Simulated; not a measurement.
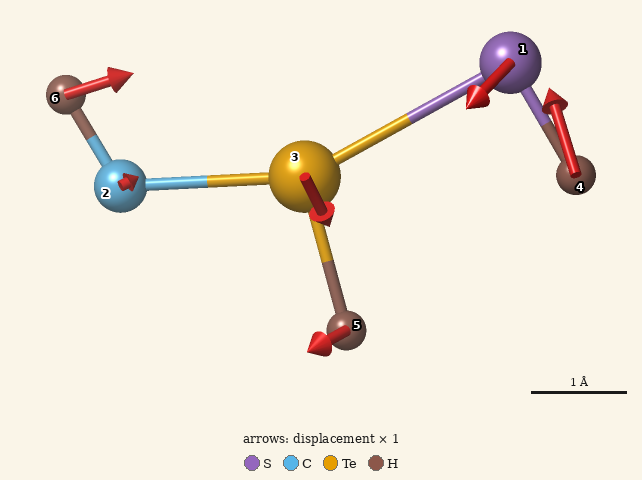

A relaxation of CH₃STe (charge +1). The starting structure is drawn; red arrows show the displacements, at their true length. The two geometries are superimposed by the best rigid fit.

The picture is a ball-and-stick view, seen at a tilt.

All numbers below come from an electronic-structure code, RKS PBE0-D4/def2-TZVP. Set-up: force threshold 0.005 eV/Å; at most 200 steps.

> What did the optimiser do to the structure, and how much energy did it gain?

Over 27 accepted moves (30 points after the start) the energy falls by 41.5 kJ/mol. The largest force component goes from 0.66 to 0.0034 eV/Å. The line search rejected the trial steps at points 17, 23, 28 of the run, counted from 0. The atom that moves furthest after the best rigid fit is H4 (1.11 Å). Largest moves by element: H 1.11 Å, S 0.86 Å, Te 0.80 Å, C 0.23 Å. Some distances before and after: S1–Te3 2.504 → 2.370 Å, C2–Te3 1.962 → 2.083 Å, S1–H4 1.371 → 1.349 Å, Te3–H5 1.679 → 1.665 Å. Among the angles between lasting bonds that change: S1–Te3–C2 154.3° → 113.4°, C2–Te3–H5 102.2° → 90.7°, Te3–C2–H6 118.2° → 108.3°.

Timing: the PBE0-D4/def2-TZVP run behind this (6 atoms in its input) took 95 s of wall time on 2 threads of Arm Neoverse V1. The command was `dft run in.yaml --threads 2 --pin off --events-out ev --progress --plain --max-ram 4352MiB`. The host was shared with other jobs. The program was a development build.
